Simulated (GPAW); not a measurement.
# Settings that the conductance of a C chain with an O atom bridging one bond needs, part 3 of 4

Wanted: a convergence study of zero-bias transport through a C chain with an O atom bridging one bond, with run times.

GPAW 26.7.0; GPAW LCAO, PAW setups; Landauer transmission from Green's functions with principal layers (ASE), zero bias.

So far, transmission at the Fermi level (one spin): step 2 (the reference run) 0.441; step 5 (17 atoms, SCF mesh 1×1×4) 0.440; step 6 (21 atoms, SCF mesh 1×1×3) 0.442; step 8 (energies [-2, 2, 0.2] eV) 0.441; step 9 (energies [-2, 2, 0.1] eV) 0.441.

### 10. Energy step: de = 0.025

run.py reads:

```python
import json
import numpy as np
from ase import Atoms
from ase.transport.calculators import TransportCalculator
from gpaw import GPAW, FermiDirac
from gpaw.lcao.tools import get_lcao_hamiltonian
from scipy.linalg import eigh

# The junction with lead layers at both ends, along the third cell vector
device = Atoms(
    ['C', 'C', 'C', 'C', 'C', 'C', 'O', 'C', 'C', 'C', 'C', 'C', 'C'],
    positions=[
        [4.50000, 4.50000, 0.64000],
        [4.50000, 4.50000, 1.92000],
        [4.50000, 4.50000, 3.20000],
        [4.50000, 4.50000, 4.48000],
        [4.50000, 4.50000, 5.76000],
        [4.50000, 4.50000, 7.04000],
        [5.40613, 4.50000, 7.78000],
        [4.50000, 4.50000, 8.52000],
        [4.50000, 4.50000, 9.80000],
        [4.50000, 4.50000, 11.08000],
        [4.50000, 4.50000, 12.36000],
        [4.50000, 4.50000, 13.64000],
        [4.50000, 4.50000, 14.92000]],
    cell=[[9.0, 0.0, 0.0], [0.0, 9.0, 0.0], [0.0, 0.0, 15.56]],
    pbc=True)

# One principal layer of the lead: the first 4 atoms of the device
lead = Atoms(
    ['C', 'C', 'C', 'C'],
    positions=[
        [4.50000, 4.50000, 0.64000],
        [4.50000, 4.50000, 1.92000],
        [4.50000, 4.50000, 3.20000],
        [4.50000, 4.50000, 4.48000]],
    cell=[[9.0, 0.0, 0.0], [0.0, 9.0, 0.0], [0.0, 0.0, 5.12]],
    pbc=True)

settings = dict(mode='lcao', basis='dzp', xc='PBE', h=0.18,
                occupations=FermiDirac(0.1), maxiter=250,
                mixer=dict(beta=0.1, nmaxold=8, weight=100.0),
                convergence=dict(density=0.0001))
energies = np.arange(-2, 2 + 1e-9, 0.025)
eta = 0.0001
n1, n2 = 1, 1
# k and -k transmit alike, so half of the mesh across the current serves
mesh = [(i, j) for i in range(n1) for j in range(n2) if (i, j) <= (-i % n1, -j % n2)]
weights = np.array([1 if (i, j) == (-i % n1, -j % n2) else 2 for i, j in mesh]) / (n1 * n2)

# [... helper functions left out ...]
fermi_lead = ground_state(lead, (1, 1, 22), 'lead.txt')
fermi_device = ground_state(device, (1, 1, 5), 'device.txt')
# [... loop over the mesh left out, but for ...]
        # Shift the lead onto the potential of the device's first layer
        shift = ((H[:, 0, 0] - H0[:, 0, 0]) / S0[0, 0]).real.mean()
# [...]
kT = 8.617333e-5 * 200
bias = [0.1, 0.2, 0.5, 1.0, 1.5, 2.0]
# [... integrals and printing left out ...]
```

The run is started by

```
OMP_NUM_THREADS=1 OPENBLAS_NUM_THREADS=1 python run.py
```

The log of the run:

```text
basis functions: device 169, principal layer 52
Fermi level: lead -4.2220 eV, device -3.7966 eV; lead shifted by -0.0452 eV
largest coupling past the next layer 1.00e-04 eV, largest misfit of the first layer 0.140 eV
  E-E_F (eV)   T (one spin)  [channel counts left out]
    -2.000    6.5847e-01
    -1.975    6.5712e-01
    -1.950    6.5575e-01
[...]
1.975    4.4118e-01
     2.000    4.4509e-01
conductance at 200 K: 0.44066 G0 a cell; thermopower 1.436 uV/K
current from the zero-bias T(E) at 0.1 V: 3.4145 uA
current from the zero-bias T(E) at 0.2 V: 6.8302 uA
current from the zero-bias T(E) at 0.5 V: 17.098 uA
current from the zero-bias T(E) at 1.0 V: 34.357 uA
current from the zero-bias T(E) at 1.5 V: 51.925 uA
current from the zero-bias T(E) at 2.0 V: 69.933 uA
```

It took 26 s on 1 thread of Arm Neoverse V2, shared host; peak memory 0.75 GiB.

One spin. Table of transmission, zone mean by energy, zero at the Fermi level:

```csv
energy (eV),"transmission, zone mean"
-2.0000,0.658
-1.7500,0.644
-1.5000,0.626
-1.2500,0.604
-1.0000,0.576
-0.7500,0.545
-0.5000,0.510
-0.2500,0.475
0.0000,0.441
0.2500,0.411
0.5000,0.387
0.7500,0.372
1.0000,0.367
1.2500,0.371
1.5000,0.385
1.7500,0.410
2.0000,0.445
```

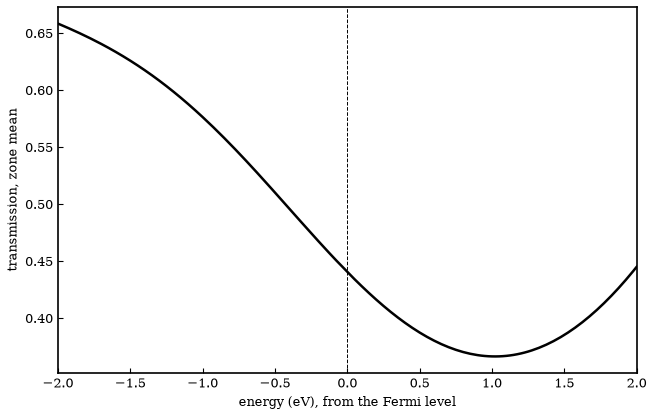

Transmission, zone mean against energy.

The conductance equals that of the base run to 0.2 %.

### 11. Varying the energy step: de = 0.0125

run.py, as its differences from that of step 10:

```diff
@@ -43,3 +43,3 @@
                 convergence=dict(density=0.0001))
-energies = np.arange(-2, 2 + 1e-9, 0.025)
+energies = np.arange(-2, 2 + 1e-9, 0.0125)
 eta = 0.0001
```

The log of the run:

```text
basis functions: device 169, principal layer 52
Fermi level: lead -4.2220 eV, device -3.7966 eV; lead shifted by -0.0452 eV
largest coupling past the next layer 1.00e-04 eV, largest misfit of the first layer 0.140 eV
  E-E_F (eV)   T (one spin)  [channel counts left out]
    -2.000    6.5847e-01
    -1.988    6.5780e-01
    -1.975    6.5712e-01
[...]
1.987    4.4312e-01
     2.000    4.4509e-01
conductance at 200 K: 0.44065 G0 a cell; thermopower 1.434 uV/K
current from the zero-bias T(E) at 0.1 V: 3.4144 uA
current from the zero-bias T(E) at 0.2 V: 6.8301 uA
current from the zero-bias T(E) at 0.5 V: 17.098 uA
current from the zero-bias T(E) at 1.0 V: 34.357 uA
current from the zero-bias T(E) at 1.5 V: 51.925 uA
current from the zero-bias T(E) at 2.0 V: 69.933 uA
```

Elapsed: 30 s, on 1 thread; peak memory 0.75 GiB.

The conductance equals that of the base run to 0.2 %.

### 12. Convergence in the energy step

The runs and the base run on one axis.

This step: convergence of the conductance (GPAW 26.7.0).

The conductance stays at 0.441 G₀ for energy step from 0.0125 to 0.2 eV.

### 13. Grid spacing: h = 0.3

The real-space grid carries density and potential; a coarse one breaks translation symmetry along the lead and scatters electrons that should pass.

This step: GPAW LCAO, PAW setups; Landauer transmission from Green's functions with principal layers (ASE), zero bias (GPAW 26.7.0).

run.py, as its differences from that of step 11:

```diff
@@ -39,3 +39,3 @@
 
-settings = dict(mode='lcao', basis='dzp', xc='PBE', h=0.18,
+settings = dict(mode='lcao', basis='dzp', xc='PBE', h=0.3,
                 occupations=FermiDirac(0.1), maxiter=250,
@@ -43,3 +43,3 @@
                 convergence=dict(density=0.0001))
-energies = np.arange(-2, 2 + 1e-9, 0.0125)
+energies = np.arange(-2, 2 + 1e-9, 0.05)
 eta = 0.0001
```

The log of the run:

```text
basis functions: device 169, principal layer 52
Fermi level: lead -4.2346 eV, device -3.8024 eV; lead shifted by -0.0499 eV
largest coupling past the next layer 9.84e-05 eV, largest misfit of the first layer 0.139 eV
  E-E_F (eV)   T (one spin)  [channel counts left out]
    -2.000    6.7444e-01
    -1.950    6.7178e-01
    -1.900    6.6905e-01
    -1.850    6.6623e-01
    -1.800    6.6330e-01
    -1.750    6.6026e-01
    -1.700    6.5710e-01
    -1.650    6.5380e-01
    -1.600    6.5036e-01
    -1.550    6.4677e-01
    -1.500    6.4301e-01
    -1.450    6.3908e-01
    -1.400    6.3496e-01
    -1.350    6.3067e-01
    -1.300    6.2618e-01
    -1.250    6.2149e-01
[...]
1.650    3.9718e-01
     1.700    4.0187e-01
     1.750    4.0697e-01
     1.800    4.1247e-01
     1.850    4.1836e-01
     1.900    4.2466e-01
     1.950    4.3134e-01
     2.000    4.3840e-01
conductance at 200 K: 0.45724 G0 a cell; thermopower 1.418 uV/K
current from the zero-bias T(E) at 0.1 V: 3.5428 uA
current from the zero-bias T(E) at 0.2 V: 7.0868 uA
current from the zero-bias T(E) at 0.5 V: 17.739 uA
current from the zero-bias T(E) at 1.0 V: 35.62 uA
current from the zero-bias T(E) at 1.5 V: 53.77 uA
current from the zero-bias T(E) at 2.0 V: 72.302 uA
```

Elapsed: 9.3 s, on 1 thread; peak memory 0.25 GiB.

Numbers from this step:

```yaml
conductance: 0.4572 G₀
largest_coupling_past_the_next_principal_layer: 9.84e-5 eV
largest_misfit_of_the_first_principal_layer: 0.1389 eV
shift_that_aligns_the_lead: -0.04995 eV
transmission_at_the_fermi_level_one_spin: 0.4573
```

One spin. Transmission, zone mean against energy, zero at the Fermi level:

```csv
energy (eV),"transmission, zone mean"
-2.0000,0.674
-1.7500,0.660
-1.5000,0.643
-1.2500,0.621
-1.0000,0.595
-0.7500,0.564
-0.5000,0.529
-0.2500,0.493
0.0000,0.457
0.2500,0.426
0.5000,0.400
0.7500,0.382
1.0000,0.373
1.2500,0.374
1.5000,0.386
1.7500,0.407
2.0000,0.438
```

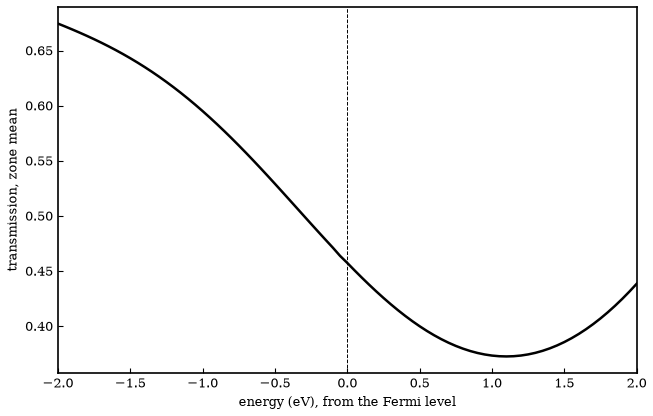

Transmission, zone mean, plotted against energy.

Not self-consistent under bias; the bias window is split evenly. The current through one cell, from the zero-bias transmission by bias:

```csv
bias (V),"current through one cell, from the zero-bias transmission (μA)"
0.100,3.54
0.200,7.09
0.500,17.7
1.000,35.6
1.500,53.8
2.000,72.3
```

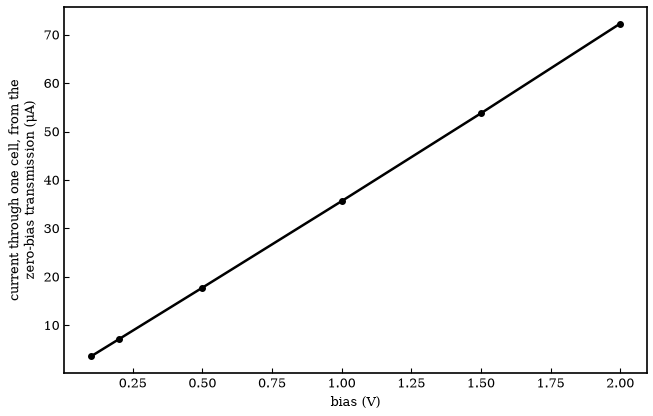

Current through one cell, from the zero-bias transmission, plotted against bias.

The conductance, 0.457 G₀, lies 3.8 % above that of the base run.

### 14. Grid spacing: h = 0.26

run.py, as its differences from that of step 13:

```diff
@@ -39,3 +39,3 @@
 
-settings = dict(mode='lcao', basis='dzp', xc='PBE', h=0.3,
+settings = dict(mode='lcao', basis='dzp', xc='PBE', h=0.26,
                 occupations=FermiDirac(0.1), maxiter=250,
```

The log of the run:

```text
basis functions: device 169, principal layer 52
Fermi level: lead -4.2184 eV, device -3.7899 eV; lead shifted by -0.0457 eV
largest coupling past the next layer 1.01e-04 eV, largest misfit of the first layer 0.140 eV
  E-E_F (eV)   T (one spin)  [channel counts left out]
    -2.000    6.5988e-01
    -1.950    6.5714e-01
    -1.900    6.5431e-01
    -1.850    6.5138e-01
    -1.800    6.4833e-01
    -1.750    6.4516e-01
    -1.700    6.4186e-01
    -1.650    6.3841e-01
    -1.600    6.3481e-01
    -1.550    6.3105e-01
    -1.500    6.2713e-01
    -1.450    6.2302e-01
    -1.400    6.1873e-01
    -1.350    6.1426e-01
    -1.300    6.0960e-01
    -1.250    6.0474e-01
[...]
1.650    3.9902e-01
     1.700    4.0436e-01
     1.750    4.1009e-01
     1.800    4.1623e-01
     1.850    4.2276e-01
     1.900    4.2968e-01
     1.950    4.3698e-01
     2.000    4.4467e-01
conductance at 200 K: 0.4416 G0 a cell; thermopower 1.438 uV/K
current from the zero-bias T(E) at 0.1 V: 3.4218 uA
current from the zero-bias T(E) at 0.2 V: 6.8449 uA
current from the zero-bias T(E) at 0.5 V: 17.135 uA
current from the zero-bias T(E) at 1.0 V: 34.429 uA
current from the zero-bias T(E) at 1.5 V: 52.031 uA
current from the zero-bias T(E) at 2.0 V: 70.071 uA
```

Run time: 12 s. Hardware: 1 thread; peak memory 0.34 GiB.

This step gave:

* conductance: 0.4416 G₀
* largest coupling past the next principal layer: 1.01e-4 eV
* largest misfit of the first principal layer: 0.1400 eV
* shift that aligns the lead: -0.04570 eV
* transmission at the Fermi level (one spin): 0.4415

One spin. Transmission, zone mean against energy, zero at the Fermi level:

```csv
energy (eV),"transmission, zone mean"
-2.000,0.660
-1.500,0.627
-1.000,0.578
-0.500,0.511
0.000,0.442
0.500,0.388
1.000,0.367
1.500,0.385
2.000,0.445
```

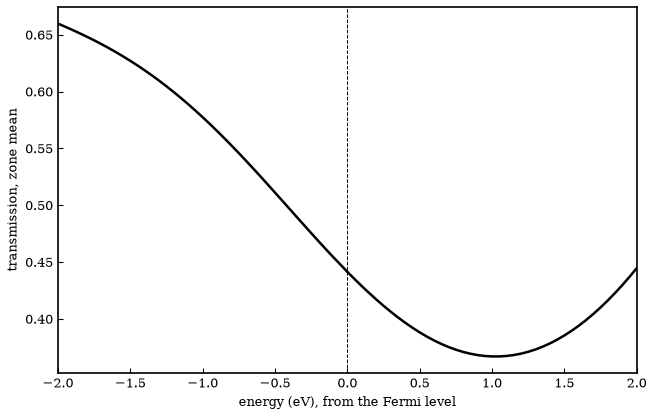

Transmission, zone mean, plotted against energy.

Not self-consistent under bias; the bias window is split evenly. The current through one cell, from the zero-bias transmission by bias:

```csv
bias (V),"current through one cell, from the zero-bias transmission (μA)"
0.100,3.42
0.200,6.84
0.500,17.1
1.000,34.4
1.500,52.0
2.000,70.1
```

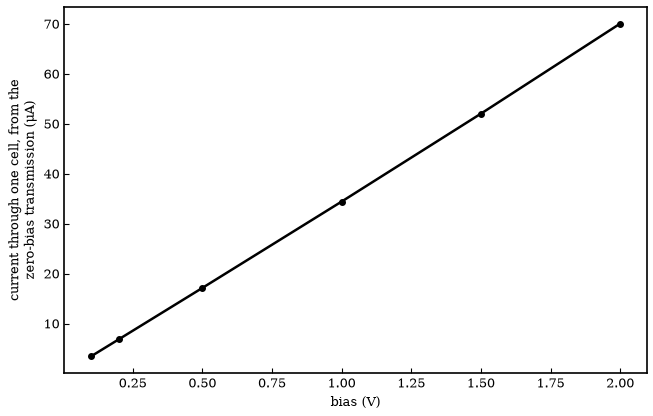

Current through one cell, from the zero-bias transmission against bias.

The conductance, 0.442 G₀, lies 0.2 % above that of the base run.

### 15. Grid spacing: h = 0.22

run.py, as its differences from that of step 14:

```diff
@@ -39,3 +39,3 @@
 
-settings = dict(mode='lcao', basis='dzp', xc='PBE', h=0.26,
+settings = dict(mode='lcao', basis='dzp', xc='PBE', h=0.22,
                 occupations=FermiDirac(0.1), maxiter=250,
```

The log of the run:

```text
basis functions: device 169, principal layer 52
Fermi level: lead -4.2209 eV, device -3.7930 eV; lead shifted by -0.0457 eV
largest coupling past the next layer 1.03e-04 eV, largest misfit of the first layer 0.141 eV
  E-E_F (eV)   T (one spin)  [channel counts left out]
    -2.000    6.5980e-01
    -1.950    6.5709e-01
    -1.900    6.5429e-01
[...]
1.950    4.3694e-01
     2.000    4.4464e-01
conductance at 200 K: 0.44196 G0 a cell; thermopower 1.441 uV/K
current from the zero-bias T(E) at 0.1 V: 3.4246 uA
current from the zero-bias T(E) at 0.2 V: 6.8504 uA
current from the zero-bias T(E) at 0.5 V: 17.148 uA
current from the zero-bias T(E) at 1.0 V: 34.455 uA
current from the zero-bias T(E) at 1.5 V: 52.069 uA
current from the zero-bias T(E) at 2.0 V: 70.117 uA
```

Elapsed: 15 s, on 1 thread; peak memory 0.44 GiB.

One spin. The transmission, zone mean by energy, zero at the Fermi level:

```csv
energy (eV),"transmission, zone mean"
-2.000,0.660
-1.500,0.627
-1.000,0.578
-0.500,0.512
0.000,0.442
0.500,0.388
1.000,0.367
1.500,0.385
2.000,0.445
```

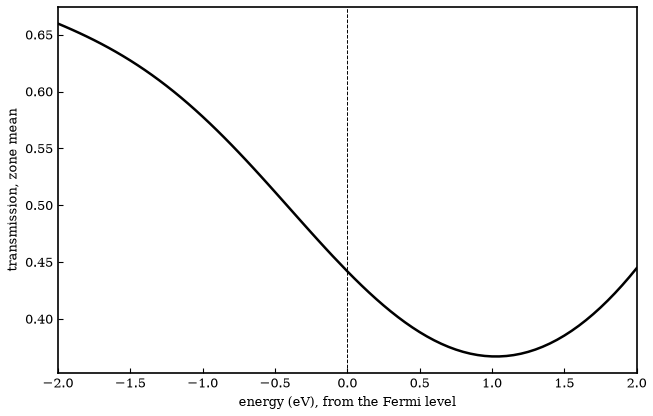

Transmission, zone mean, plotted against energy.

The conductance, 0.442 G₀, lies 0.3 % above that of the base run.

### 16. Varying the grid spacing

run.py, as its differences from that of step 15:

```diff
@@ -39,3 +39,3 @@
 
-settings = dict(mode='lcao', basis='dzp', xc='PBE', h=0.22,
+settings = dict(mode='lcao', basis='dzp', xc='PBE', h=0.16,
                 occupations=FermiDirac(0.1), maxiter=250,
```

The log of the run:

```text
basis functions: device 169, principal layer 52
Fermi level: lead -4.2230 eV, device -3.7973 eV; lead shifted by -0.0456 eV
largest coupling past the next layer 9.89e-05 eV, largest misfit of the first layer 0.140 eV
  E-E_F (eV)   T (one spin)  [channel counts left out]
    -2.000    6.5851e-01
    -1.950    6.5579e-01
    -1.900    6.5298e-01
[...]
1.950    4.3732e-01
     2.000    4.4506e-01
conductance at 200 K: 0.44061 G0 a cell; thermopower 1.44 uV/K
current from the zero-bias T(E) at 0.1 V: 3.4141 uA
current from the zero-bias T(E) at 0.2 V: 6.8295 uA
current from the zero-bias T(E) at 0.5 V: 17.096 uA
current from the zero-bias T(E) at 1.0 V: 34.353 uA
current from the zero-bias T(E) at 1.5 V: 51.919 uA
current from the zero-bias T(E) at 2.0 V: 69.926 uA
```

Run time: 30 s. Hardware: 1 thread; peak memory 0.92 GiB.

The conductance equals that of the base run to 0.2 %.

### 17. Grid spacing: h = 0.14

run.py, as its differences from that of step 16:

```diff
@@ -39,3 +39,3 @@
 
-settings = dict(mode='lcao', basis='dzp', xc='PBE', h=0.16,
+settings = dict(mode='lcao', basis='dzp', xc='PBE', h=0.14,
                 occupations=FermiDirac(0.1), maxiter=250,
```

The log of the run:

```text
basis functions: device 169, principal layer 52
Fermi level: lead -4.2236 eV, device -3.7981 eV; lead shifted by -0.0454 eV
largest coupling past the next layer 9.95e-05 eV, largest misfit of the first layer 0.140 eV
  E-E_F (eV)   T (one spin)  [channel counts left out]
    -2.000    6.5841e-01
    -1.950    6.5570e-01
    -1.900    6.5289e-01
[...]
1.950    4.3753e-01
     2.000    4.4528e-01
conductance at 200 K: 0.44059 G0 a cell; thermopower 1.439 uV/K
current from the zero-bias T(E) at 0.1 V: 3.4139 uA
current from the zero-bias T(E) at 0.2 V: 6.8292 uA
current from the zero-bias T(E) at 0.5 V: 17.096 uA
current from the zero-bias T(E) at 1.0 V: 34.352 uA
current from the zero-bias T(E) at 1.5 V: 51.918 uA
current from the zero-bias T(E) at 2.0 V: 69.924 uA
```

The job ended after 42 s (1 thread; peak memory 1.3 GiB).

The conductance equals that of the base run to 0.2 %.

### 18. Convergence in the grid spacing

The runs and the base run on one axis.

This step: convergence of the conductance (GPAW 26.7.0).

Table of conductance by grid spacing:

```csv
grid spacing (Å),conductance (G₀)
0.1400,0.441
0.1600,0.441
0.1800,0.441
0.2200,0.442
0.2600,0.442
0.3000,0.457
```

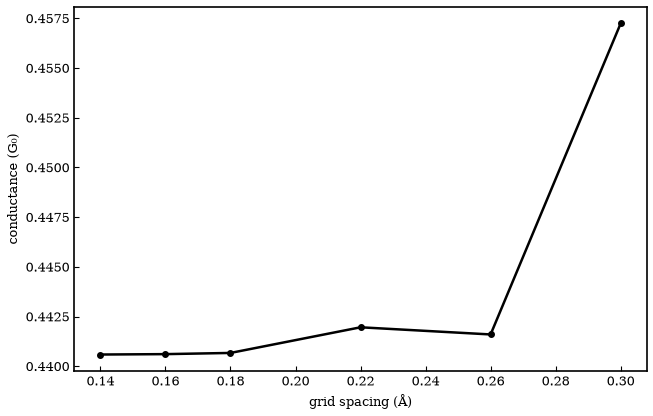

Conductance, plotted against grid spacing.

(Part 3 of 4 ends here.)

[Logs are printed without paths, hosts, clocks, repeated set-up lines and the standing remarks that a program may print on its own settings, such as how far it seeks lower states.]

[Hosts, paths, dates, database ids (printed as entryN), source tags and the programs' standing remarks are cut or masked in the printed files.]
